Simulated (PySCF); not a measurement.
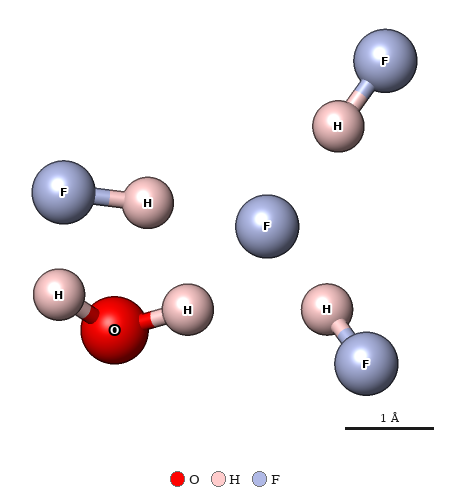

*The structure (ball-and-stick view, seen at a tilt).*

Bond lengths as drawn: F–H 0.97 to 0.98 Å and H–O 0.96 to 0.97 Å.

## Spin–spin coupling calculation, with input and output: H$_{5}$OF$_{4}$ (charge −1)

System: H$_{5}$OF$_{4}$, charge −1.
Method: B3LYP/aug-pcJ-1 indirect spin-spin coupling, non-relativistic, gas phase (PySCF 2.14.0).

The geometry comes from this level: PBE0-D3(BJ)/def2-SVPD.

## Input
```
{"job": {"kind": "j", "xc": "B3LYP", "basis": "aug-pcJ-1"}, "charge": -1, "multiplicity": 1, "parts": [{"atoms": "0-1", "charge": -1, "multiplicity": 1}, {"atoms": "2-3", "charge": 0, "multiplicity": 1}, {"atoms": "4-5", "charge": 0, "multiplicity": 1}, {"atoms": "6-7", "charge": 0, "multiplicity": 1}, {"atoms": "8-9", "charge": 0, "multiplicity": 1}]}
O      0.010984    -0.262152     0.287090
H     -0.457904     0.563277     0.458345
F     -2.356710    -0.592962    -1.333623
H     -0.598527    -0.698679    -0.326229
F     -2.008525    -0.463692    -3.744803
H     -2.145290    -0.514014    -2.789911
F     -3.954268    -2.286738    -0.607232
H     -3.322909    -1.613620    -0.893432
F     -2.314378     1.492774    -0.140984
H     -2.394167     0.661394    -0.650031
```

The first line tells a small driver script what to run in PySCF; the rest is the geometry in Å.

Hardware: 1 CPU thread, shared host.

Run as:
```bash
OMP_NUM_THREADS=1 python <driver script> task.json out
```

## The program's output
```
coarse grid: 8536 points
cycle   1  E = -477.5601364292  dE = -3.031e-01  |g| = 1.223e+00  |ddm| = 2.142e+00
cycle   2  E = -477.2104629668  dE =  3.497e-01  |g| = 1.967e+00  |ddm| = 2.126e+00
cycle   3  E = -477.7940185445  dE = -5.836e-01  |g| = 9.033e-02  |ddm| = 1.251e+00
cycle   4  E = -477.7944821831  dE = -4.636e-04  |g| = 7.571e-02  |ddm| = 1.025e-01
cycle   5  E = -477.7953130774  dE = -8.309e-04  |g| = 7.981e-03  |ddm| = 4.483e-02
cycle   6  E = -477.7953203881  dE = -7.311e-06  |g| = 4.170e-03  |ddm| = 6.499e-03
cycle   7  E = -477.7953226733  dE = -2.285e-06  |g| = 8.405e-04  |ddm| = 2.691e-03
final grid: 84488 points
cycle   8  E = -477.8362597930  dE = -2.287e-04  |g| = 3.823e-03  |ddm| = 5.073e-02
cycle   9  E = -477.8362588284  dE =  9.646e-07  |g| = 4.362e-03  |ddm| = 4.945e-03
cycle  10  E = -477.8362612447  dE = -2.416e-06  |g| = 9.862e-04  |ddm| = 2.985e-03
cycle  11  E = -477.8362613580  dE = -1.132e-07  |g| = 4.141e-04  |ddm| = 7.424e-04
cycle  12  E = -477.8362613816  dE = -2.360e-08  |g| = 6.563e-05  |ddm| = 2.639e-04
cycle  13  E = -477.8362613822  dE = -5.926e-10  |g| = 8.153e-06  |ddm| = 4.415e-05
converged SCF energy = -477.8362613822

Indirect spin-spin couplings (Hz)
  i      j    bonds     total        FC       PSO       DSO        SD
  0 O    1 H    1    -76.335   -63.996   -11.577    -0.176    -0.586
  0 O    2 F   99     11.034     6.498     5.349    -0.026    -0.787
  0 O    3 H    1    -77.337   -66.233   -10.459    -0.189    -0.456
  0 O    4 F   99      0.278     0.140     0.084     0.042     0.012
  0 O    6 F   99      0.272     0.140     0.076     0.043     0.013
  0 O    8 F   99     10.181     6.181     4.450     0.016    -0.466
  1 H    2 F   99     -2.495    -1.866    -0.882     0.588    -0.334
  1 H    3 H    2    -12.586   -13.544     5.918    -4.961         -
  1 H    8 F   99     -7.989    -8.401    -2.595     2.597     0.411
  2 F    3 H   99    -16.867   -17.748    -3.972     3.479     1.374
  2 F    4 F   99    -43.807    76.111  -143.307     0.112    23.277
  2 F    5 H   99    -73.327   -75.318    -5.676     5.733     1.934
  2 F    6 F   99    -42.255    77.765  -143.339     0.111    23.208
  2 F    7 H   99    -73.490   -75.489    -5.647     5.732     1.914
  2 F    8 F   99    -37.417    92.076  -154.893     0.168    25.232
  2 F    9 H   99    -74.201   -75.963    -5.320     5.909     1.173
  3 H    5 H   99      0.225     0.013    -2.099     2.311         -
  3 H    7 H   99      0.226     0.012    -2.050     2.264         -
  3 H    8 F   99     -1.589    -0.892    -0.774     0.559    -0.482
  4 F    5 H    1    390.114   281.404   106.592     2.117         -
  4 F    6 F   99     -3.922    -1.746    -1.584    -0.374    -0.218
  4 F    7 H   99     -0.670    -0.580    -0.465     0.375         -
  4 F    8 F   99     -3.970    -1.813    -1.559    -0.368    -0.230
  4 F    9 H   99     -0.788    -0.672    -0.487     0.371         -
  5 H    6 F   99     -0.777    -0.579    -0.467     0.378    -0.109
  5 H    7 H   99      0.247    -0.062    -2.126     2.436         -
  5 H    8 F   99     -0.855    -0.655    -0.498     0.394    -0.097
  5 H    9 H   99      0.223    -0.083    -2.135     2.441         -
  6 F    7 H    1    383.587   280.996   106.400     2.113    -5.922
  6 F    8 F   99     -3.715    -1.656    -1.432    -0.381    -0.246
  6 F    9 H   99     -0.895    -0.693    -0.446     0.345    -0.101
  7 H    8 F   99     -0.856    -0.681    -0.444     0.357    -0.087
  7 H    9 H   99      0.223    -0.093    -2.032     2.348         -
  8 F    9 H    1    351.797   261.335    94.650     2.614    -6.803

== part 1 alone, relaxed ==
coarse grid: 1712 points
cycle   1  E = -75.5559684617  dE =  4.887e-02  |g| = 1.057e+00  |ddm| = 8.510e-01
cycle   2  E = -71.9793276610  dE =  3.577e+00  |g| = 3.047e+00  |ddm| = 1.151e+01
cycle   3  E = -75.7601061589  dE = -3.781e+00  |g| = 3.474e-01  |ddm| = 1.150e+01
cycle   4  E = -75.7950713569  dE = -3.497e-02  |g| = 5.127e-02  |ddm| = 3.314e-01
cycle   5  E = -75.7955382619  dE = -4.669e-04  |g| = 1.710e-02  |ddm| = 4.050e-02
cycle   6  E = -75.7955916473  dE = -5.339e-05  |g| = 6.357e-03  |ddm| = 1.108e-02
cycle   7  E = -75.7955983041  dE = -6.657e-06  |g| = 2.712e-03  |ddm| = 2.351e-03
final grid: 16584 points
cycle   8  E = -75.8122276157  dE = -2.911e-05  |g| = 8.578e-03  |ddm| = 9.257e-03
cycle   9  E = -75.8121599842  dE =  6.763e-05  |g| = 2.068e-02  |ddm| = 1.462e-02
cycle  10  E = -75.8122400981  dE = -8.011e-05  |g| = 6.792e-04  |ddm| = 1.108e-02
cycle  11  E = -75.8122401907  dE = -9.260e-08  |g| = 4.540e-05  |ddm| = 4.021e-04
cycle  12  E = -75.8122401912  dE = -4.694e-10  |g| = 6.635e-06  |ddm| = 3.820e-05
converged SCF energy = -75.8122401912

Indirect spin-spin couplings (Hz)
  i      j    bonds     total        FC       PSO       DSO        SD
  0 O    1 H    1    -63.002   -36.607   -21.358    -0.072    -4.964

== part 2 alone, relaxed ==
coarse grid: 1712 points
cycle   1  E = -100.4086846718  dE = -3.911e-02  |g| = 4.902e-01  |ddm| = 7.061e-01
cycle   2  E = -100.3558115095  dE =  5.287e-02  |g| = 8.049e-01  |ddm| = 6.565e-01
cycle   3  E = -100.4471905286  dE = -9.138e-02  |g| = 2.367e-02  |ddm| = 3.850e-01
cycle   4  E = -100.4472765038  dE = -8.598e-05  |g| = 4.603e-03  |ddm| = 1.176e-02
cycle   5  E = -100.4472788908  dE = -2.387e-06  |g| = 3.743e-04  |ddm| = 1.369e-03
final grid: 16976 points
cycle   6  E = -100.4538212668  dE = -4.315e-05  |g| = 2.427e-03  |ddm| = 5.877e-03
cycle   7  E = -100.4538205325  dE =  7.343e-07  |g| = 3.313e-03  |ddm| = 2.353e-03
cycle   8  E = -100.4538219924  dE = -1.460e-06  |g| = 1.971e-04  |ddm| = 1.523e-03
cycle   9  E = -100.4538219970  dE = -4.566e-09  |g| = 1.338e-05  |ddm| = 6.643e-05
cycle  10  E = -100.4538219970  dE = -3.182e-11  |g| = 2.615e-06  |ddm| = 7.810e-06
converged SCF energy = -100.4538219970

Indirect spin-spin couplings (Hz)
  i      j    bonds     total        FC       PSO       DSO        SD
  0 F    1 H    1    439.106   239.839   198.486     0.145     0.636

== part 3 alone, relaxed ==
coarse grid: 1712 points
cycle   1  E = -100.4086846718  dE = -3.911e-02  |g| = 4.902e-01  |ddm| = 7.061e-01
cycle   2  E = -100.3558115095  dE =  5.287e-02  |g| = 8.049e-01  |ddm| = 6.565e-01
cycle   3  E = -100.4471905286  dE = -9.138e-02  |g| = 2.367e-02  |ddm| = 3.850e-01
cycle   4  E = -100.4472765038  dE = -8.598e-05  |g| = 4.603e-03  |ddm| = 1.176e-02
cycle   5  E = -100.4472788908  dE = -2.387e-06  |g| = 3.743e-04  |ddm| = 1.369e-03
final grid: 16976 points
cycle   6  E = -100.4538212668  dE = -4.315e-05  |g| = 2.427e-03  |ddm| = 5.877e-03
cycle   7  E = -100.4538205325  dE =  7.343e-07  |g| = 3.313e-03  |ddm| = 2.353e-03
cycle   8  E = -100.4538219924  dE = -1.460e-06  |g| = 1.971e-04  |ddm| = 1.523e-03
cycle   9  E = -100.4538219970  dE = -4.566e-09  |g| = 1.338e-05  |ddm| = 6.643e-05
cycle  10  E = -100.4538219970  dE = -3.182e-11  |g| = 2.615e-06  |ddm| = 7.810e-06
converged SCF energy = -100.4538219970

Indirect spin-spin couplings (Hz)
  i      j    bonds     total        FC       PSO       DSO        SD
  0 F    1 H    1    439.086   239.820   198.485     0.145     0.635
```

## Key numbers

```csv
quantity,value
outcome,converged
total energy,−477.836261 hartree
HOMO,−4.63 eV
LUMO,2.96 eV
wall time,22 s
peak memory,0.91 GiB
```

Hardware: one thread of Intel Xeon 6975P-C. The machine was shared with other jobs.
